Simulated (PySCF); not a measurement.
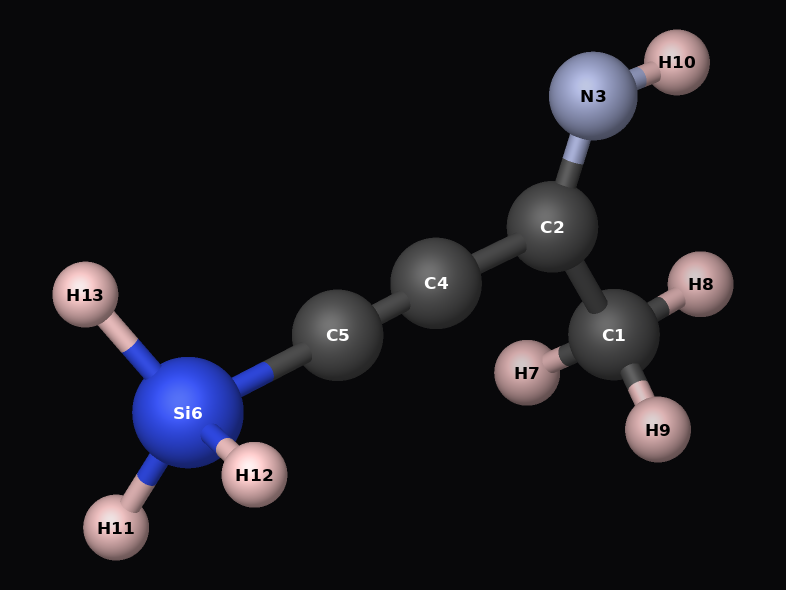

The geometry was computed by an optimisation with GFN2-xTB. No frequency run is at hand to confirm it as a minimum. Method: B3LYP/pcJ-1 indirect spin-spin coupling, non-relativistic, gas phase (PySCF 2.14.0). Isotopes: 13C, 1H, 15N, 29Si.

Give the spin–spin coupling constants of these pairs, with the number of bonds between them: C2/N3, N3/H10, C5/Si6, Si6/H13, Si6/H11, Si6/H12, C1/N3, N3/C4, C4/Si6, C2/Si6, N3/H7, N3/H9, N3/C5.

```tsv
pair	bonds apart	J (Hz)
C2, N3	1	−8.6
N3, H10	1	−52.2
C5, Si6	1	−92.0
Si6, H13	1	−235.9
Si6, H11	1	−228.0
Si6, H12	1	−231.0
C1, N3	2	2.7
N3, C4	2	−12.4
C4, Si6	2	−17.9
C2, Si6	3	−2.5
N3, H7	3	−1.6
N3, H9	3	−1.7
N3, C5	3	−4.2
```

The geometry is semi-empirical. Around Si such bond lengths and angles can be off by a tenth of an ångström or more and by several degrees, and values that hang on the shape move with them.

Timing: the B3LYP/pcJ-1 indirect spin-spin coupling run behind this (13 atoms in its input) needed 75 s on one thread of Arm Neoverse N1, with a peak memory of 0.95 GiB. The host was shared with other jobs.
